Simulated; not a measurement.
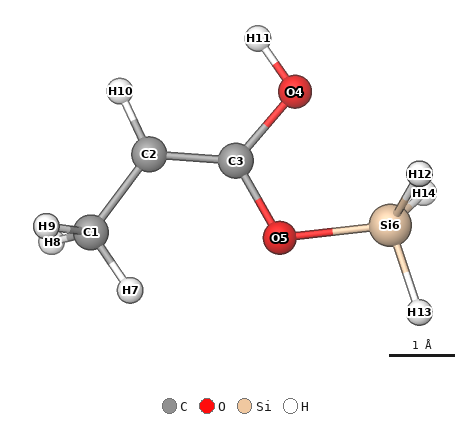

**Figure 1.** The starting structure (ball-and-stick view, seen at a tilt; atoms are numbered from 1 in the order of the input).

# Molecular dynamics, with input and output: C3H8O2Si (part 1 of 3)

System: C3H8O2Si, SMILES CC=C(O)O[SiH3].
Method: RKS CAM-B3LYP/STO-3G.

It belongs to a series of runs on one base structure; here: dynamics from the start. Figures and captions count atoms from 1; the log counts them from 0 in places.

### The input
```yaml
crystal:
  periodic: [false, false, false]
  atoms:
    - { symbol: C, position_ang: [-1.095384, -2.028335, -0.473588] }
    - { symbol: C, position_ang: [-0.262552, -1.325977, 0.585609] }
    - { symbol: C, position_ang: [0.189797, -0.065198, 0.425192] }
    - { symbol: O, position_ang: [0.969145, 0.666021, 1.355279] }
    - { symbol: O, position_ang: [-0.052879, 0.707915, -0.70321] }
    - { symbol: Si, position_ang: [0.650094, 2.283126, -0.611282] }
    - { symbol: H, position_ang: [-1.228308, -1.362794, -1.335965] }
    - { symbol: H, position_ang: [-2.090816, -2.301475, -0.091543] }
    - { symbol: H, position_ang: [-0.610954, -2.953131, -0.821698] }
    - { symbol: H, position_ang: [-0.025899, -1.863372, 1.505312] }
    - { symbol: H, position_ang: [1.097145, 0.034063, 2.140536] }
    - { symbol: H, position_ang: [2.088143, 2.246594, -0.539512] }
    - { symbol: H, position_ang: [0.255937, 2.860292, -1.868284] }
    - { symbol: H, position_ang: [0.103632, 3.073072, 0.461955] }
basis:
  gaussian: { orbitals: STO-3G }
hamiltonian:
  xc: cam_b3lyp
md:
  timestep: 1.0
  n_steps: 194
  ensemble: nvt_langevin
  temperature: 700.0
  initial_velocities: maxwell_boltzmann
  seed: 60997
  friction: 0.02
scf:
  lower_state_search: "off"
```

Hardware: 1 thread of Arm Neoverse V1, 24 GiB of memory available, shared host.

Launched with:
```bash
dft run input.yaml --threads 1 --pin off --max-ram 2048MiB --backend cpu --events-out ev --progress --plain --runs-dir out
```

### What the program printed
```
Engine: dft, aarch64-unknown-linux-gnu
Functional definition: CAM-B3LYP
  parameter alpha = 0.19
  parameter beta = 0.46
  parameter omega = 0.33/bohr
  parameter ac = 0.81
  exchange = (1 - alpha - beta)*b88_x + beta*b88_x_sr(omega) + alpha*exact_x + beta*exact_x_lr(omega)
  correlation = (1 - ac)*vwn5_c + ac*lyp_c
these checks for a lower state are left out or cut short: stability, starts, cluster_reference, orbital_swaps, neighbouring_geometries, increment
623 factors; integrals over basis functions are off by at most 1.4e-5 eV
254 factors; integrals over basis functions are off by at most 5.9e-7 eV
mean field evaluation 1: about -15019.2175 eV, gradient 2.8e1 eV
mean field evaluation 2: about -15020.1939 eV, gradient 2.4e1 eV
mean field evaluation 4: about -15021.6949 eV, gradient 1.0e0 eV
mean field evaluation 8: about -15021.6193 eV, gradient 5.4e-2 eV
mean field -15021.61927296 eV, -552.0343262621 hartree, gradient 4.4e-6 eV, S^2 0.000000; 0 other end points of the search recorded, 0 dependent functions left out
the calculation of the forces begins
reference -15021.61938265 eV, -552.0343302929 hartree; 28, 28 occupied and 14, 14 virtual orbitals, 623 factors
md step     0: t =     0.00 fs  T =   650.0 K  F+E_penalty+E_count = -15021.61927296 eV  E_kin = 1.176266 eV  (13 SCF iters)
these checks for a lower state are left out or cut short: stability, starts, cluster_reference, orbital_swaps, neighbouring_geometries, increment
623 factors; integrals over basis functions are off by at most 1.5e-5 eV
254 factors; integrals over basis functions are off by at most 6.2e-7 eV
mean field evaluation 16: about -15021.6162 eV, gradient 1.6e0 eV
mean field -15021.55458812 eV, -552.0319491381 hartree, gradient 3.2e-6 eV, S^2 0.000000; 0 other end points of the search recorded, 0 dependent functions left out
the calculation of the forces begins
reference -15021.55469752 eV, -552.0319531583 hartree; 28, 28 occupied and 14, 14 virtual orbitals, 623 factors
md step     1: t =     1.00 fs  T =   644.5 K  F+E_penalty+E_count = -15021.55458812 eV  E_kin = 1.166302 eV  (20 SCF iters)
[... from here on the SCF iterations and repeated set-up lines of each step are left out, up to the last step ...]
md step     2: t =     2.00 fs  T =   560.6 K  F+E_penalty+E_count = -15021.41314969 eV  E_kin = 1.014453 eV  (20 SCF iters)
md step     3: t =     3.00 fs  T =   490.7 K  F+E_penalty+E_count = -15021.30993879 eV  E_kin = 0.887999 eV  (20 SCF iters)
md step     4: t =     4.00 fs  T =   515.4 K  F+E_penalty+E_count = -15021.24772892 eV  E_kin = 0.932713 eV  (20 SCF iters)
md step     5: t =     5.00 fs  T =   531.4 K  F+E_penalty+E_count = -15021.16949286 eV  E_kin = 0.961698 eV  (20 SCF iters)
md step     6: t =     6.00 fs  T =   496.2 K  F+E_penalty+E_count = -15021.06391562 eV  E_kin = 0.897857 eV  (20 SCF iters)
md step     7: t =     7.00 fs  T =   461.2 K  F+E_penalty+E_count = -15020.98268985 eV  E_kin = 0.834608 eV  (20 SCF iters)
md step     8: t =     8.00 fs  T =   507.6 K  F+E_penalty+E_count = -15020.99247748 eV  E_kin = 0.918597 eV  (20 SCF iters)
md step     9: t =     9.00 fs  T =   534.4 K  F+E_penalty+E_count = -15021.02874267 eV  E_kin = 0.967015 eV  (20 SCF iters)
md step    10: t =    10.00 fs  T =   604.5 K  F+E_penalty+E_count = -15021.05892796 eV  E_kin = 1.093907 eV  (20 SCF iters)
md step    11: t =    11.00 fs  T =   631.6 K  F+E_penalty+E_count = -15021.06916860 eV  E_kin = 1.143050 eV  (20 SCF iters)
md step    12: t =    12.00 fs  T =   722.4 K  F+E_penalty+E_count = -15021.01964412 eV  E_kin = 1.307281 eV  (20 SCF iters)
md step    13: t =    13.00 fs  T =   664.9 K  F+E_penalty+E_count = -15020.92429596 eV  E_kin = 1.203176 eV  (20 SCF iters)
md step    14: t =    14.00 fs  T =   695.2 K  F+E_penalty+E_count = -15020.87215040 eV  E_kin = 1.258143 eV  (20 SCF iters)
md step    15: t =    15.00 fs  T =   742.4 K  F+E_penalty+E_count = -15020.87741159 eV  E_kin = 1.343422 eV  (20 SCF iters)
md step    16: t =    16.00 fs  T =   762.4 K  F+E_penalty+E_count = -15020.88141886 eV  E_kin = 1.379610 eV  (21 SCF iters)
md step    17: t =    17.00 fs  T =   701.4 K  F+E_penalty+E_count = -15020.88827476 eV  E_kin = 1.269304 eV  (21 SCF iters)
md step    18: t =    18.00 fs  T =   711.7 K  F+E_penalty+E_count = -15020.88194315 eV  E_kin = 1.287839 eV  (21 SCF iters)
md step    19: t =    19.00 fs  T =   757.9 K  F+E_penalty+E_count = -15020.89521644 eV  E_kin = 1.371497 eV  (21 SCF iters)
md step    20: t =    20.00 fs  T =   796.9 K  F+E_penalty+E_count = -15020.94644954 eV  E_kin = 1.442118 eV  (21 SCF iters)
md step    21: t =    21.00 fs  T =   757.3 K  F+E_penalty+E_count = -15020.93786822 eV  E_kin = 1.370360 eV  (21 SCF iters)
md step    22: t =    22.00 fs  T =   747.6 K  F+E_penalty+E_count = -15020.83446926 eV  E_kin = 1.352963 eV  (21 SCF iters)
md step    23: t =    23.00 fs  T =   725.1 K  F+E_penalty+E_count = -15020.73416318 eV  E_kin = 1.312143 eV  (21 SCF iters)
md step    24: t =    24.00 fs  T =   697.8 K  F+E_penalty+E_count = -15020.73746966 eV  E_kin = 1.262824 eV  (21 SCF iters)
md step    25: t =    25.00 fs  T =   678.3 K  F+E_penalty+E_count = -15020.79670683 eV  E_kin = 1.227500 eV  (21 SCF iters)
md step    26: t =    26.00 fs  T =   703.4 K  F+E_penalty+E_count = -15020.83755445 eV  E_kin = 1.272941 eV  (21 SCF iters)
md step    27: t =    27.00 fs  T =   690.2 K  F+E_penalty+E_count = -15020.86104934 eV  E_kin = 1.248951 eV  (21 SCF iters)
md step    28: t =    28.00 fs  T =   740.6 K  F+E_penalty+E_count = -15020.91034574 eV  E_kin = 1.340183 eV  (20 SCF iters)
md step    29: t =    29.00 fs  T =   729.9 K  F+E_penalty+E_count = -15020.95802635 eV  E_kin = 1.320886 eV  (20 SCF iters)
md step    30: t =    30.00 fs  T =   711.0 K  F+E_penalty+E_count = -15020.96896914 eV  E_kin = 1.286616 eV  (20 SCF iters)
md step    31: t =    31.00 fs  T =   758.8 K  F+E_penalty+E_count = -15020.92064958 eV  E_kin = 1.373217 eV  (20 SCF iters)
md step    32: t =    32.00 fs  T =   670.7 K  F+E_penalty+E_count = -15020.79281219 eV  E_kin = 1.213813 eV  (20 SCF iters)
md step    33: t =    33.00 fs  T =   649.3 K  F+E_penalty+E_count = -15020.66153226 eV  E_kin = 1.175086 eV  (20 SCF iters)
md step    34: t =    34.00 fs  T =   581.3 K  F+E_penalty+E_count = -15020.60715995 eV  E_kin = 1.051934 eV  (21 SCF iters)
md step    35: t =    35.00 fs  T =   541.5 K  F+E_penalty+E_count = -15020.61512088 eV  E_kin = 0.979891 eV  (21 SCF iters)
md step    36: t =    36.00 fs  T =   532.7 K  F+E_penalty+E_count = -15020.63542223 eV  E_kin = 0.963922 eV  (21 SCF iters)
md step    37: t =    37.00 fs  T =   633.8 K  F+E_penalty+E_count = -15020.71894296 eV  E_kin = 1.146899 eV  (21 SCF iters)
md step    38: t =    38.00 fs  T =   646.2 K  F+E_penalty+E_count = -15020.89686209 eV  E_kin = 1.169350 eV  (20 SCF iters)
md step    39: t =    39.00 fs  T =   638.7 K  F+E_penalty+E_count = -15021.03374811 eV  E_kin = 1.155799 eV  (20 SCF iters)
md step    40: t =    40.00 fs  T =   719.4 K  F+E_penalty+E_count = -15021.08790533 eV  E_kin = 1.301815 eV  (20 SCF iters)
md step    41: t =    41.00 fs  T =   837.4 K  F+E_penalty+E_count = -15021.05799072 eV  E_kin = 1.515431 eV  (20 SCF iters)
md step    42: t =    42.00 fs  T =   743.2 K  F+E_penalty+E_count = -15020.94506837 eV  E_kin = 1.344869 eV  (20 SCF iters)
md step    43: t =    43.00 fs  T =   641.2 K  F+E_penalty+E_count = -15020.79650958 eV  E_kin = 1.160288 eV  (20 SCF iters)
md step    44: t =    44.00 fs  T =   595.3 K  F+E_penalty+E_count = -15020.63931965 eV  E_kin = 1.077369 eV  (20 SCF iters)
md step    45: t =    45.00 fs  T =   527.9 K  F+E_penalty+E_count = -15020.51892678 eV  E_kin = 0.955222 eV  (20 SCF iters)
md step    46: t =    46.00 fs  T =   538.7 K  F+E_penalty+E_count = -15020.46490062 eV  E_kin = 0.974899 eV  (21 SCF iters)
md step    47: t =    47.00 fs  T =   583.1 K  F+E_penalty+E_count = -15020.47160128 eV  E_kin = 1.055152 eV  (21 SCF iters)
md step    48: t =    48.00 fs  T =   607.8 K  F+E_penalty+E_count = -15020.55077742 eV  E_kin = 1.099841 eV  (21 SCF iters)
md step    49: t =    49.00 fs  T =   606.9 K  F+E_penalty+E_count = -15020.66155206 eV  E_kin = 1.098341 eV  (21 SCF iters)
md step    50: t =    50.00 fs  T =   606.1 K  F+E_penalty+E_count = -15020.71692559 eV  E_kin = 1.096805 eV  (20 SCF iters)
md step    51: t =    51.00 fs  T =   523.0 K  F+E_penalty+E_count = -15020.73137242 eV  E_kin = 0.946463 eV  (20 SCF iters)
md step    52: t =    52.00 fs  T =   592.3 K  F+E_penalty+E_count = -15020.77885055 eV  E_kin = 1.071850 eV  (21 SCF iters)
md step    53: t =    53.00 fs  T =   587.8 K  F+E_penalty+E_count = -15020.84310880 eV  E_kin = 1.063676 eV  (21 SCF iters)
md step    54: t =    54.00 fs  T =   616.8 K  F+E_penalty+E_count = -15020.89141658 eV  E_kin = 1.116137 eV  (21 SCF iters)
md step    55: t =    55.00 fs  T =   602.1 K  F+E_penalty+E_count = -15020.89238786 eV  E_kin = 1.089669 eV  (21 SCF iters)
md step    56: t =    56.00 fs  T =   569.3 K  F+E_penalty+E_count = -15020.85439600 eV  E_kin = 1.030186 eV  (21 SCF iters)
md step    57: t =    57.00 fs  T =   585.6 K  F+E_penalty+E_count = -15020.80819993 eV  E_kin = 1.059787 eV  (21 SCF iters)
md step    58: t =    58.00 fs  T =   531.5 K  F+E_penalty+E_count = -15020.75699292 eV  E_kin = 0.961844 eV  (21 SCF iters)
md step    59: t =    59.00 fs  T =   475.8 K  F+E_penalty+E_count = -15020.70657021 eV  E_kin = 0.860954 eV  (21 SCF iters)
md step    60: t =    60.00 fs  T =   432.8 K  F+E_penalty+E_count = -15020.68650979 eV  E_kin = 0.783131 eV  (21 SCF iters)
md step    61: t =    61.00 fs  T =   392.8 K  F+E_penalty+E_count = -15020.66947160 eV  E_kin = 0.710846 eV  (21 SCF iters)
md step    62: t =    62.00 fs  T =   438.3 K  F+E_penalty+E_count = -15020.61344885 eV  E_kin = 0.793166 eV  (21 SCF iters)
md step    63: t =    63.00 fs  T =   427.2 K  F+E_penalty+E_count = -15020.53232639 eV  E_kin = 0.773092 eV  (21 SCF iters)
md step    64: t =    64.00 fs  T =   395.7 K  F+E_penalty+E_count = -15020.50781193 eV  E_kin = 0.716001 eV  (21 SCF iters)
md step    65: t =    65.00 fs  T =   451.2 K  F+E_penalty+E_count = -15020.57267475 eV  E_kin = 0.816546 eV  (21 SCF iters)
md step    66: t =    66.00 fs  T =   563.2 K  F+E_penalty+E_count = -15020.67382184 eV  E_kin = 1.019120 eV  (21 SCF iters)
md step    67: t =    67.00 fs  T =   532.7 K  F+E_penalty+E_count = -15020.76977447 eV  E_kin = 0.964040 eV  (21 SCF iters)
md step    68: t =    68.00 fs  T =   618.2 K  F+E_penalty+E_count = -15020.85466650 eV  E_kin = 1.118642 eV  (21 SCF iters)
md step    69: t =    69.00 fs  T =   700.2 K  F+E_penalty+E_count = -15020.92230909 eV  E_kin = 1.267038 eV  (21 SCF iters)
md step    70: t =    70.00 fs  T =   682.3 K  F+E_penalty+E_count = -15020.96055294 eV  E_kin = 1.234634 eV  (21 SCF iters)
md step    71: t =    71.00 fs  T =   704.5 K  F+E_penalty+E_count = -15020.96687165 eV  E_kin = 1.274906 eV  (21 SCF iters)
md step    72: t =    72.00 fs  T =   766.5 K  F+E_penalty+E_count = -15020.95321403 eV  E_kin = 1.387122 eV  (21 SCF iters)
md step    73: t =    73.00 fs  T =   807.9 K  F+E_penalty+E_count = -15020.89436615 eV  E_kin = 1.462005 eV  (20 SCF iters)
md step    74: t =    74.00 fs  T =   787.8 K  F+E_penalty+E_count = -15020.79502308 eV  E_kin = 1.425675 eV  (20 SCF iters)
md step    75: t =    75.00 fs  T =   744.8 K  F+E_penalty+E_count = -15020.69554830 eV  E_kin = 1.347751 eV  (19 SCF iters)
md step    76: t =    76.00 fs  T =   702.2 K  F+E_penalty+E_count = -15020.59462248 eV  E_kin = 1.270640 eV  (19 SCF iters)
md step    77: t =    77.00 fs  T =   648.8 K  F+E_penalty+E_count = -15020.49528766 eV  E_kin = 1.174039 eV  (19 SCF iters)
md step    78: t =    78.00 fs  T =   556.4 K  F+E_penalty+E_count = -15020.46039694 eV  E_kin = 1.006860 eV  (19 SCF iters)
md step    79: t =    79.00 fs  T =   594.7 K  F+E_penalty+E_count = -15020.48997098 eV  E_kin = 1.076252 eV  (19 SCF iters)
md step    80: t =    80.00 fs  T =   559.5 K  F+E_penalty+E_count = -15020.44895156 eV  E_kin = 1.012416 eV  (19 SCF iters)
md step    81: t =    81.00 fs  T =   516.4 K  F+E_penalty+E_count = -15020.37447491 eV  E_kin = 0.934582 eV  (19 SCF iters)
md step    82: t =    82.00 fs  T =   541.5 K  F+E_penalty+E_count = -15020.34638512 eV  E_kin = 0.979884 eV  (19 SCF iters)
md step    83: t =    83.00 fs  T =   536.6 K  F+E_penalty+E_count = -15020.36285232 eV  E_kin = 0.971012 eV  (19 SCF iters)
md step    84: t =    84.00 fs  T =   620.8 K  F+E_penalty+E_count = -15020.45831316 eV  E_kin = 1.123498 eV  (19 SCF iters)
md step    85: t =    85.00 fs  T =   697.7 K  F+E_penalty+E_count = -15020.56650468 eV  E_kin = 1.262647 eV  (19 SCF iters)
md step    86: t =    86.00 fs  T =   746.7 K  F+E_penalty+E_count = -15020.59279187 eV  E_kin = 1.351318 eV  (19 SCF iters)
md step    87: t =    87.00 fs  T =   732.6 K  F+E_penalty+E_count = -15020.56377635 eV  E_kin = 1.325733 eV  (19 SCF iters)
md step    88: t =    88.00 fs  T =   761.9 K  F+E_penalty+E_count = -15020.64804711 eV  E_kin = 1.378684 eV  (19 SCF iters)
md step    89: t =    89.00 fs  T =   810.6 K  F+E_penalty+E_count = -15020.82423256 eV  E_kin = 1.466884 eV  (20 SCF iters)
md step    90: t =    90.00 fs  T =   819.2 K  F+E_penalty+E_count = -15020.87124634 eV  E_kin = 1.482530 eV  (20 SCF iters)
md step    91: t =    91.00 fs  T =   716.1 K  F+E_penalty+E_count = -15020.74603909 eV  E_kin = 1.295917 eV  (20 SCF iters)
md step    92: t =    92.00 fs  T =   573.9 K  F+E_penalty+E_count = -15020.57523534 eV  E_kin = 1.038542 eV  (20 SCF iters)
md step    93: t =    93.00 fs  T =   567.1 K  F+E_penalty+E_count = -15020.46986110 eV  E_kin = 1.026202 eV  (20 SCF iters)
md step    94: t =    94.00 fs  T =   569.6 K  F+E_penalty+E_count = -15020.45583107 eV  E_kin = 1.030833 eV  (21 SCF iters)
md step    95: t =    95.00 fs  T =   626.0 K  F+E_penalty+E_count = -15020.46280175 eV  E_kin = 1.132916 eV  (21 SCF iters)
md step    96: t =    96.00 fs  T =   576.2 K  F+E_penalty+E_count = -15020.43218542 eV  E_kin = 1.042718 eV  (21 SCF iters)
md step    97: t =    97.00 fs  T =   590.9 K  F+E_penalty+E_count = -15020.41660269 eV  E_kin = 1.069274 eV  (21 SCF iters)
md step    98: t =    98.00 fs  T =   657.3 K  F+E_penalty+E_count = -15020.50898876 eV  E_kin = 1.189435 eV  (21 SCF iters)
md step    99: t =    99.00 fs  T =   831.7 K  F+E_penalty+E_count = -15020.70262698 eV  E_kin = 1.505125 eV  (21 SCF iters)
md step   100: t =   100.00 fs  T =   815.1 K  F+E_penalty+E_count = -15020.82838899 eV  E_kin = 1.474977 eV  (21 SCF iters)
md step   101: t =   101.00 fs  T =   705.4 K  F+E_penalty+E_count = -15020.78797204 eV  E_kin = 1.276444 eV  (21 SCF iters)
md step   102: t =   102.00 fs  T =   667.5 K  F+E_penalty+E_count = -15020.66138827 eV  E_kin = 1.207875 eV  (21 SCF iters)
md step   103: t =   103.00 fs  T =   629.3 K  F+E_penalty+E_count = -15020.58167107 eV  E_kin = 1.138731 eV  (21 SCF iters)
md step   104: t =   104.00 fs  T =   585.4 K  F+E_penalty+E_count = -15020.61376042 eV  E_kin = 1.059350 eV  (21 SCF iters)
md step   105: t =   105.00 fs  T =   570.8 K  F+E_penalty+E_count = -15020.68117388 eV  E_kin = 1.032944 eV  (21 SCF iters)
md step   106: t =   106.00 fs  T =   577.8 K  F+E_penalty+E_count = -15020.68341799 eV  E_kin = 1.045611 eV  (21 SCF iters)
md step   107: t =   107.00 fs  T =   560.2 K  F+E_penalty+E_count = -15020.65610621 eV  E_kin = 1.013689 eV  (21 SCF iters)
md step   108: t =   108.00 fs  T =   519.0 K  F+E_penalty+E_count = -15020.71474579 eV  E_kin = 0.939206 eV  (19 SCF iters)
md step   109: t =   109.00 fs  T =   554.5 K  F+E_penalty+E_count = -15020.82619202 eV  E_kin = 1.003375 eV  (20 SCF iters)
md step   110: t =   110.00 fs  T =   613.1 K  F+E_penalty+E_count = -15020.89055586 eV  E_kin = 1.109469 eV  (20 SCF iters)
```

The CAM-B3LYP/STO-3G dynamics run behind this (14 atoms in its input) took 9.3 min (wall time) on one thread of Arm Neoverse V1. The machine was shared, so the time is rough. The program was a development build.
